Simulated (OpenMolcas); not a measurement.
# Single-point calculation, with input and output: BeH2 (part 1 of 2)

The run: single-point calculation of BeH2, SMILES [H][Be][H]. Method and program: CISD/6-31G*, RHF (OpenMolcas 26.06).

The geometry comes from this level: GFN2-xTB.

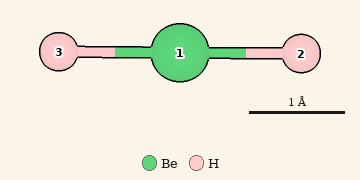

Fig. 1: The structure (ball-and-stick view, seen on its broad side; atoms are numbered from 1 in the order of the input). Sticks mark near contacts. Bond lengths as drawn: Be–H 1.28 Å.

Results in brief

| quantity | value |
| --- | --- |
| outcome | converged |
| total energy | −15.816756 hartree |
| SCF energy | −15.763984 hartree |
| correlation energy | −0.052772 hartree |
| basis functions | 19 |
| HOMO of the SCF reference | −12.30 eV |
| LUMO of the SCF reference | 2.53 eV |
| hardware | 1 thread of Arm Neoverse V1, 24 GiB of memory available, shared host |
| wall time | 1.6 s |
| peak memory | 0.17 GiB |

Remarks

Settings noted for this run: mem set to 800 (from default); iter set to 100 (from default).

Input file
```
&GATEWAY
  Coord=geom.xyz
  Basis=6-31G*
  Group=NoSym

&SEWARD

&SCF
  Iterations=100
  PrOrbitals=0

&MOTRA
  Frozen=0

&GUGA
  Electrons=6
  Spin=1
  Inactive=3
  Active=0
  CIAll=1

&CPF
  SDCI
```

File geom.xyz
```
3

Be    -0.000840    -0.000480    -0.000030
H     -0.018180    -0.022770     1.279120
H      0.019030     0.023250    -1.279100
```

Launch command:
```bash
export MOLCAS_MEM=800
pymolcas calc.input > calc.log
```

Log
```
--- Start Module: gateway ---

                                              &GATEWAY

                       available to each process: 800 MB of memory, 1 thread

++    Symmetry information:
      ---------------------

                    Character Table for C1

                             E
                    a        1  x, y, xy, Rz, z, xz, Ry, yz, Rx, I
--

++    Basis set information:
      ----------------------

      Basis set label: BE.6-31G**....

      Electronic valence basis set:
      ------------------
      Associated Effective Charge   4.000000 au
      Associated Actual Charge      4.000000 au
      Nuclear Model: Point charge

      Shell  nPrim  nBasis  Cartesian Spherical Contaminant
         s      10       3        X
         p       4       2        X
         d       1       1        X

      Basis set label: H.6-31G....

      Electronic valence basis set:
      ------------------
      Associated Effective Charge   1.000000 au
      Associated Actual Charge      1.000000 au
      Nuclear Model: Point charge

      Shell  nPrim  nBasis  Cartesian Spherical Contaminant
         s       4       2        X
--

++    Molecular structure info:
      -------------------------

                    ************************************************
                    **** Cartesian Coordinates / bohr, angstrom ****
                    ************************************************

     Center  Label                x              y              z                     x              y              z
        1      BE1             -0.001587      -0.000907      -0.000057             -0.000840      -0.000480      -0.000030
        2      H2              -0.034355      -0.043029       2.417186             -0.018180      -0.022770       1.279120
        3      H3               0.035961       0.043936      -2.417149              0.019030       0.023250      -1.279100

                    ***************************************
                    *    InterNuclear Distances / bohr    *
                    ***************************************

               1 BE1           2 H2            3 H3
    1 BE1      0.000000
    2 H2       2.417832        0.000000
    3 H3       2.417800        4.835629        0.000000

                    *******************************************
                    *    InterNuclear Distances / angstrom    *
                    *******************************************

               1 BE1           2 H2            3 H3
    1 BE1      0.000000
    2 H2       1.279462        0.000000
    3 H3       1.279444        2.558904        0.000000

                    **************************************
                    *    Valence Bond Angles / degree    *
                    **************************************
                          Atom centers                 Phi
                      2 H2       1 BE1      3 H3       179.87
--

            Nuclear Potential Energy              3.51556976 au

--- Stop Module: gateway /rc=_RC_ALL_IS_WELL_ ---

--- Start Module: seward ---

                                              &SEWARD

                       available to each process: 800 MB of memory, 1 thread

               SEWARD will generate:
                  Multipole Moment integrals up to order  2
                  Kinetic Energy integrals
                  Nuclear Attraction integrals (point charge)
                  One-Electron Hamiltonian integrals
                  Velocity integrals
                  Orbital angular momentum around ( -0.0012  -0.0007  -0.0000 )
                  Velocity quadrupole around ( -0.0012  -0.0007  -0.0000 )
                  Two-Electron Repulsion integrals

                   Integrals are discarded if absolute value <: 1.00E-14
                   Integral cutoff threshold is set to       <: 1.00E-16

            Nuclear Potential Energy              3.51556976 au

      Basis set specifications :
      Symmetry species         a
      Basis functions           19

--- Stop Module: seward /rc=_RC_ALL_IS_WELL_ ---

--- Start Module: scf ---

                                                &SCF

                       available to each process: 800 MB of memory, 1 thread

++    Input section:
      --------------

      Header of the integral files:

      Cartesian coordinates in angstrom:
      -----------------------------------------------------
      No.  Label        X            Y            Z
      -----------------------------------------------------
       1   BE1       -0.00084000  -0.00048000  -0.00003000
       2   H2        -0.01818000  -0.02277000   1.27912000
       3   H3         0.01903000   0.02325000  -1.27910000
      -----------------------------------------------------
      Nuclear repulsion energy =    3.51556976
--

++    Orbital specifications:
      -----------------------

      Symmetry species               1
                                     a
      Frozen orbitals                0
      Occupied orbitals              3
      Secondary orbitals            16
      Deleted orbitals               0
      Total number of orbitals      19
      Number of basis functions     19
--

      Molecular charge                           0.000

++    Optimization specifications:
      ----------------------------

      SCF Algorithm: Conventional
      Minimized density differences are used
      Number of density matrices in core                 5
      Maximum number of NDDO SCF iterations            100
      Maximum number of HF SCF iterations              100
      Threshold for SCF energy change             1.00E-09
      Threshold for density matrix                1.00E-04
      Threshold for Fock matrix                   1.50E-04
      Threshold for linear dependence             1.00E-09
      Threshold at which DIIS is turned on        1.50E-01
      Maximum depth in the DIIS procedure                5
      Maximum depth in the BFGS Hessian update          30
      Threshold at which QNR/C2DIIS is turned on  7.50E-02
      Threshold for Norm(delta) (QNR/C2DIIS)      1.00E-03
      All orbitals punched on: SCFORB
--

      Input vectors read from INPORB
      Orbital file label: *Guess orbitals

++ Convergence information
                                   SCF        iterations: Energy and convergence statistics

Iter     Tot. SCF        One-elec.       Two-elec.     Energy      Max Dij or  Max Fij      DNorm      TNorm      AccCon     Time
         Energy          Energy          Energy        Change      Delta Norm                                                in Sec.
   1   -15.581743480   -26.790448874     7.693135639   0.00E+00    3.78E-01*   2.65E-01*    2.82E+00   1.83E+01   None         0.
   2   -15.759640248   -27.282828667     8.007618664  -1.78E-01*   6.69E-02*   3.67E-02*    1.16E+00   1.85E+01   EDIIS        0.
   3   -15.763766626   -27.341895892     8.062559511  -4.13E-03*   7.34E-03*   8.92E-03*    1.43E-01   1.86E+01   c2DIIS       0.
   4   -15.763981502   -27.349638341     8.070087084  -2.15E-04*   1.07E-03*   7.49E-04*    1.23E-02   1.86E+01   QNRc2DIIS    0.
   5   -15.763984110   -27.348944226     8.069390361  -2.61E-06*   4.12E-04    1.86E-04*    1.15E-03   1.86E+01   QNRc2DIIS    0.
   6   -15.763984333   -27.348824045     8.069269957  -2.24E-07*   1.06E-05    8.17E-06     1.65E-04   1.86E+01   QNRc2DIIS    0.
   7   -15.763984333   -27.348845461     8.069291373  -2.39E-10    9.17E-07    3.78E-07     1.87E-05   1.86E+01   QNRc2DIIS    0.

       Convergence after   7 Iterations
--

 *****************************************************************************************************************************
 *                                             SCF/KS-DFT Program, Final results                                             *
 *                                                       Final Results                                                       *
 *****************************************************************************************************************************

::    Total SCF energy                                -15.7639843334
      One-electron energy                             -27.3488454614
      Two-electron energy                               8.0692913729
      Nuclear repulsion energy                          3.5155697552
      Kinetic energy (interpolated)                    15.9010903794
      Virial theorem                                    0.9913775695
      Total spin, S(S+1)                                0.0000000000
      Total spin, S                                     0.0000000000
      Max non-diagonal density matrix element           0.0000013927
      Max non-diagonal Fock matrix element              0.0000001124

      No orbitals printed

++    Molecular charges:
      ------------------

      Mulliken charges per centre
      ---------------------------

                BE1     H2      H3
      Total    3.8622  1.0689  1.0689

      N-E      0.1378 -0.0689 -0.0689

      Total electronic charge=    6.000000

      Total            charge=   -0.000000
--

++    Molecular properties:
      ---------------------

      Charge (e):
                      =   -0.0000
      Dipole Moment (debye):
      Origin of the operator (angstrom)=   -0.0006   -0.0003   -0.0000
                   X= -4.6020E-03               Y= -2.6194E-03               Z= -1.4247E-04           Total=  5.2972E-03
      Quadrupole Moment (debye*angstrom):
      Origin of the operator (angstrom)=   -0.0006   -0.0003   -0.0000
                  XX= -6.3496E+00              XY= -1.2995E-03              XZ=  7.2260E-02              YY= -6.3502E+00
                  YZ=  8.9368E-02              ZZ= -1.1316E+01
      In traceless form (debye*angstrom)
                  XX=  2.4837E+00              XY= -1.9493E-03              XZ=  1.0839E-01              YY=  2.4829E+00
                  YZ=  1.3405E-01              ZZ= -4.9666E+00
--

--- Stop Module: scf /rc=_RC_ALL_IS_WELL_ ---

--- Start Module: motra ---

                                               &MOTRA

                       available to each process: 800 MB of memory, 1 thread

      *** WARNING: Default frozen orbitals is overwritten by user input.
      *** Default values:   1

      Header of the integral files:

      Header of MO coefficients source file:
      * SCF orbitals

      Cartesian coordinates in angstrom:
      -----------------------------------------------------
      No.  Label        X            Y            Z
      -----------------------------------------------------
       1   BE1       -0.00084000  -0.00048000  -0.00003000
       2   H2        -0.01818000  -0.02277000   1.27912000
       3   H3         0.01903000   0.02325000  -1.27910000
      -----------------------------------------------------
      Nuclear repulsion energy =    3.51556976

      Orbital specifications:
      -----------------------

      Symmetry species:              1
      Number of basis functions:    19
      Frozen orbitals:               0
      Deleted orbitals:              0
      Number of orbitals used:      19

       SYMMETRY  BASIS FUNCTIONS       ORBITALS      INTEGRALS   CPU(SEC)  I/O(SEC)
        1 1 1 1   19  19  19  19    19  19  19  19       18145       0.00      0.00

       TOTAL CPU TIME(SEC)    0.00TOTAL I/O TIME(SEC)    0.01

--- Stop Module: motra /rc=_RC_ALL_IS_WELL_ ---

--- Start Module: guga ---

                                               &GUGA

                       available to each process: 800 MB of memory, 1 thread
```
